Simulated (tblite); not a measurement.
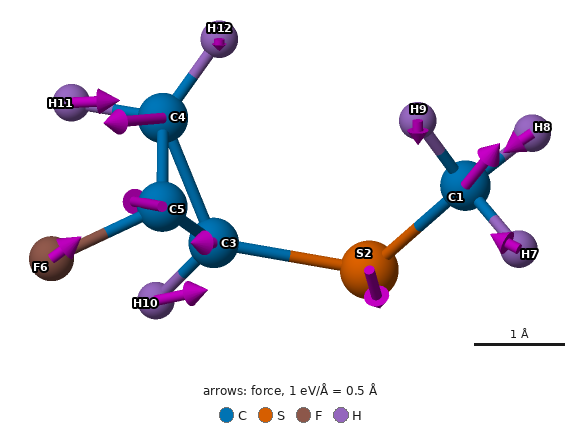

Starting geometry of C4H6FS (multiplicity 2) with the computed forces as purple arrows. Style: ball-and-stick. Shown face on.

Level of theory: GFN2-xTB geometry optimisation, gas phase (tblite 0.8.0). 

Q: What follows when this structure is relaxed?

A: It isn't relaxed: the largest force vector, on C5, is 2.22 eV/Å. The final displacements have little in common with the starting forces (cosine between the two patterns 0.21). The largest move after the best rigid fit is that of H8, 1.02 Å. By element the largest moves are H 1.02 Å, F 0.50 Å, C 0.26 Å, S 0.20 Å. Among the contacts that change: C4–C5 1.537 → 1.470 Å, C3–H10 1.126 → 1.084 Å, C3–C5 1.515 → 1.474 Å, C4–H11 1.121 → 1.084 Å. Among the angles between lasting bonds that change: C1–S2–C3 115.9° → 99.6°, C3–C5–F6 112.4° → 120.9°, C5–C4–H11 112.8° → 120.0°. Among other motions, torsion angles change about C1–S2 by about 40°. After 87 geometry steps the energy has fallen by 55.1 kJ/mol. Cost: 0.43 s on 1 thread of Arm Neoverse V1 (shared host).
